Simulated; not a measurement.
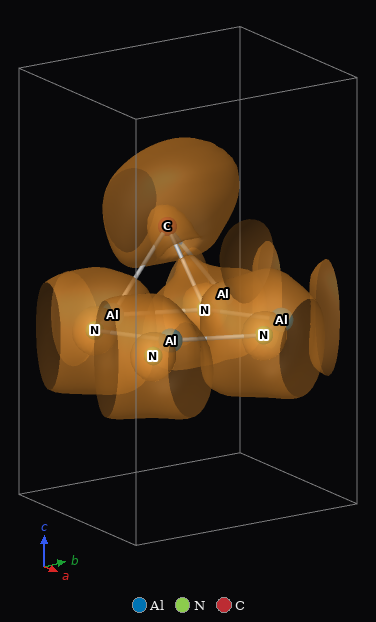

The picture shows: Al4CN4 (slab). Isosurface of the ELF at 0.65 (orange), seen slightly off an axis. Only the valence region is drawn (cores and ρ < 0.01 e/Å³ removed). Sticks mark near contacts.

A point of a scan over the structure, not its minimum; not relaxed (largest force 1.9 eV/Å); PAW files of the earlier set (soft_1); spin-polarised.

Method: DFT PBE+D3(BJ), scalar-relativistic, plane waves, PAW.

### Identify the bonds, lone pairs and shells in this picture.

At this value the surface marks out four regions on N in which the atom's valence shell and bonds are merged and one lobe on C, pointing away from the bonds (non-bonding electrons), counted in one cell of 9 atoms. Counts are for one cell; the picture repeats the cell along the surface. Profiles from the grid: C–N (1.70 Å): the ELF peaks at about 0.75 between the atoms. Al–N (1.80 Å): the ELF peaks at about 0.90 in the valence shell of N, 0.7 Å from its nucleus, and is about 0.85 at the midpoint.

Cost: a run of the PBE+D3(BJ) relaxation behind this (9 atoms in its input) needed 6.1 min on one thread of AMD EPYC 7571, with a peak memory of 0.84 GiB. Command: `dft run input.yaml --threads 1 --pin off --max-ram 3072MiB --backend cpu --events-out ev --progress --plain --runs-dir out`. The host was shared, and the program was a development build.
